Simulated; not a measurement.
# Electrostatic potential of 1T-BiSeBr monolayer

1T-BiSeBr monolayer between vacuum on both sides (LDA, 12 × 12 k-points in the plane). The curve is the electrostatic potential energy of an electron, averaged over planes parallel to the surface; zero is the valence edge.

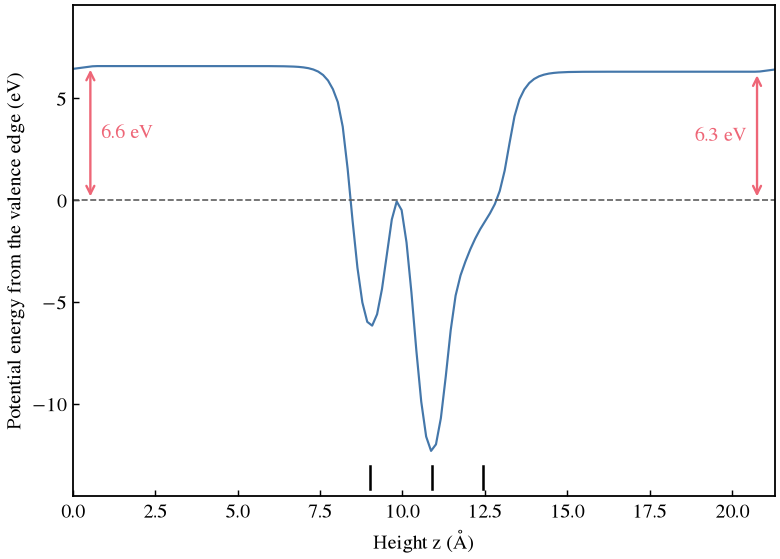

Away from the layers the potential is flat, and its height above the valence edge is the ionisation energy: 6.3 eV on the upper face and 6.6 eV on the lower one. The difference of 0.3 eV is the step that the slab's dipole makes between its two sides. The ticks at the foot mark the three atomic layers, 3.4 Å from the first to the last. Near the atoms the curve depends on how their cores are smoothed; only its flat parts count here. LDA puts the valence edge too high as a rule, so measured ionisation energies tend to be larger. Whether such a sheet can be made isn't tested here.

Unless a measurement is named, the values are calculated.

The run (SCF, bands and DOS, LDA, BiSeBr, 3 atoms, k-mesh 12×12×1, cutoff 420 eV) took 7 s on 4 threads of Intel Xeon 6975P-C (Granite Rapids), shared host.
